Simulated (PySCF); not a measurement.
## Electronic structure of C₄H₈O₄Si (SMILES COC(=O)[SiH2]OC(C)=O) in real space

Input file:

```
{"job": {"kind": "nmr", "xc": "PBE0", "basis": "pcSseg-1"}, "charge": 0, "multiplicity": 1}
C     -3.022684    -0.857977     0.146232
O     -1.734772    -0.276043    -0.030329
C     -1.691933     0.930701    -0.594498
O     -2.676939     1.530389    -0.950389
Si     0.079704     1.610920    -0.832681
O      0.999717     0.566882     0.056029
C      2.334749     0.617421     0.076738
C      2.934477    -0.415079     0.985130
O      2.948512     1.422500    -0.565431
H     -3.517285    -0.973207    -0.820228
H     -2.862649    -1.825980     0.613480
H     -3.639616    -0.219191     0.781162
H      0.437244     1.553289    -2.245196
H      0.176328     2.959280    -0.286333
H      2.926025    -0.025452     2.001986
H      3.961773    -0.612940     0.693913
H      2.340352    -1.324020     0.960503
```

Command:

```sh
OMP_NUM_THREADS=1 python probes_run.py task.json out
```

Geometry: GFN2-xTB.

The calculation used PBE0/pcSseg-1, SCF density, gas phase, non-relativistic in PySCF.

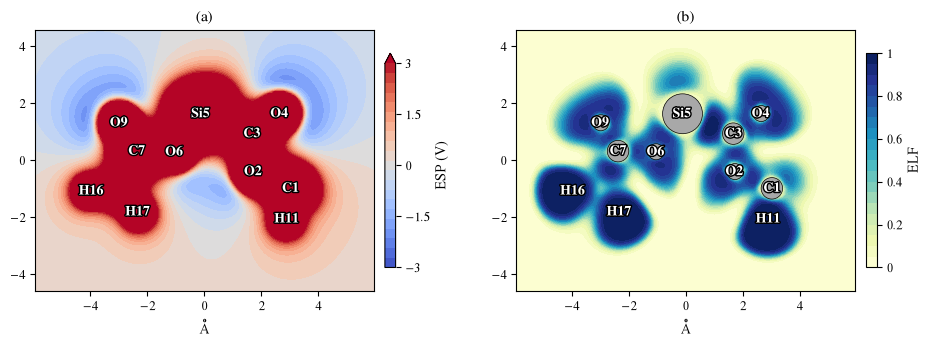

Figure 1. (a) electrostatic potential; (b) electron localisation function on the plane of atoms O2, C1 and H11. Grey discs cover the atomic cores in the ELF map.

Read the bonding off the picture.

Answer. The section cuts through C, O, Si and H sites.
C–O (1.20 Å): the ELF peaks at about 0.85 between the atoms: a multiple bond.
Si–O (1.65 Å): the ELF peaks at about 0.90 between the atoms (a shared but strongly polarised pair).
C–Si (1.91 Å): the ELF peaks at about 1 between the atoms: a covalent bond.
C–H (1.09 Å): the ELF climbs to about 1 towards the hydrogen, as it does in any bond to H; a covalent bond by its length.
C–O (1.33 Å): the ELF peaks at about 0.90 between the atoms; a shared but strongly polarised pair.
The ELF also peaks beside O6, O9 and O4, away from the bonds: lone-pair regions.
In this plane, outside the dense part of the molecule, the potential is most negative (−1.9 V) near O4.

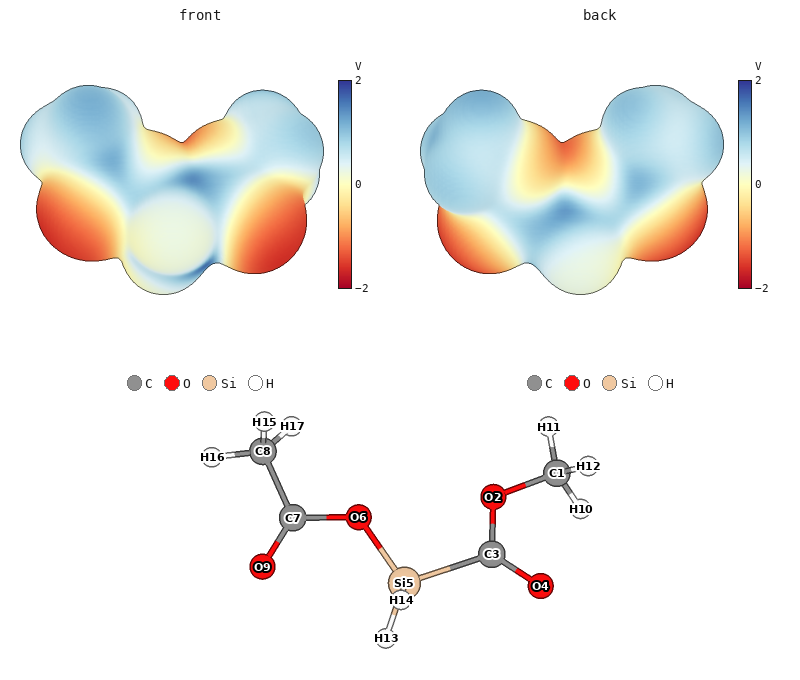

Figure 2. The electrostatic potential painted on the density surface at 0.002 e/bohr³, seen from the front and from behind; red is negative and blue positive. The bare structure is drawn below in the same view.

Describe the electrostatic potential map.

Answer. The most negative region (about −1.6 V) lies over O4 and O9, the most positive (about +1.3 V) over Si5.

How polar is the molecule by this calculation?

Answer. Its dipole moment is 3.44 D.

Timing: the PBE0/pcSseg-1 NMR shielding run behind this (17 atoms in its input) took 2.2 min of wall time on one thread (processor not recorded).
